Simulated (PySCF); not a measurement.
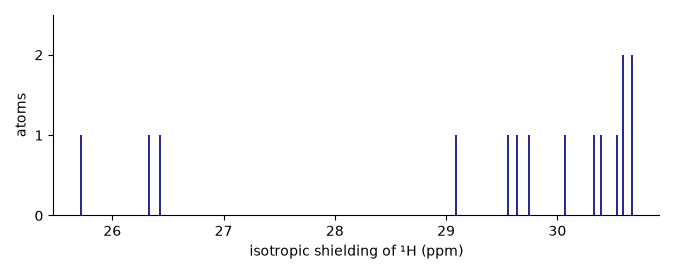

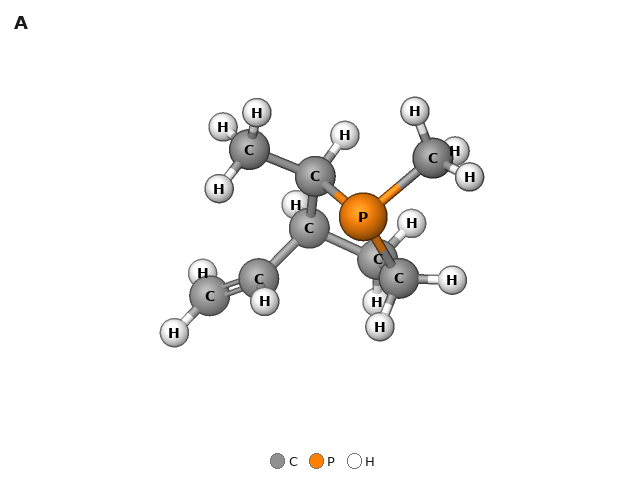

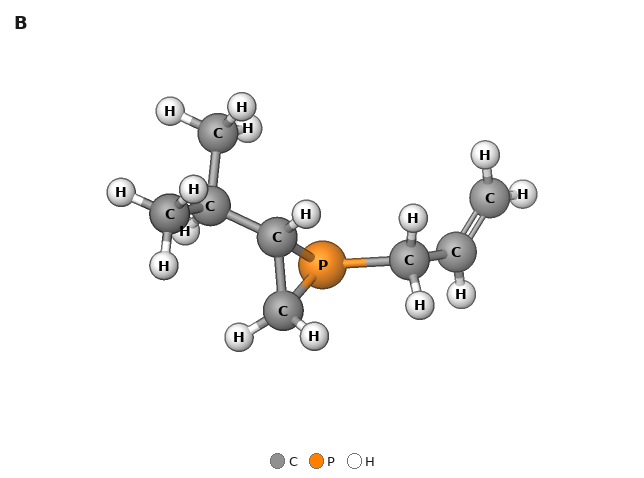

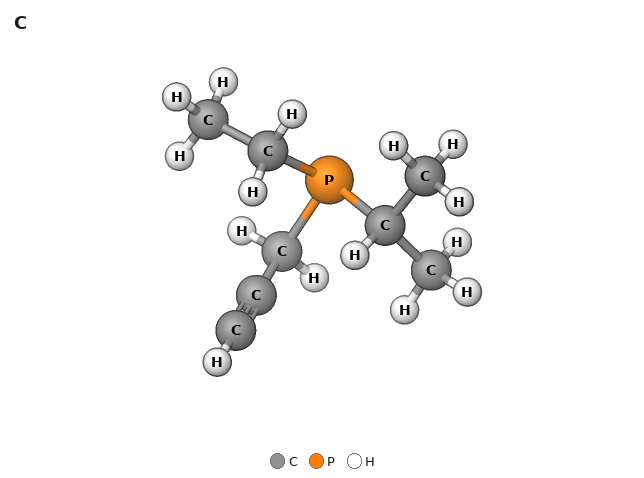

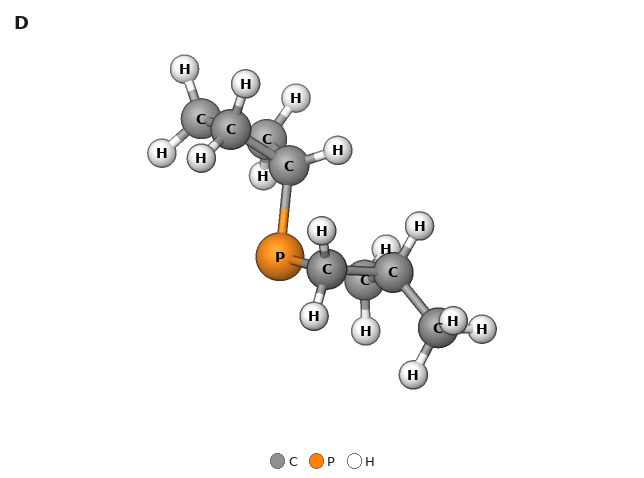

The sticks are computed shieldings of one of the molecules, for one fixed geometry (GFN2-xTB) with near-equal lines merged to their mean. Low shielding means a high chemical shift. Method: GIAO PBE0/pcSseg-1 NMR shielding, non-relativistic, gas phase (PySCF 2.14.0).

Which molecule gives this pattern?

Answer. A, `C=C[C@@H]1CCP(C)[C@@H]1C`. Its 15 H atoms give lines at 25.72, 26.33, 26.43, 29.09, 29.56, 29.64, 29.74, 30.07, 30.33, 30.39, 30.53, 30.59 (2 atoms), 30.67 (2 atoms) ppm.

The geometry is semi-empirical. Around P such bond lengths and angles can be off by a tenth of an ångström or more and by several degrees, and values that hang on the shape move with them.

Time and hardware: 4 timed runs behind this (PBE0/pcSseg-1 NMR shielding; inputs of 24 atoms) took 2.2 to 2.6 min of wall time each, on one thread (processor not recorded).
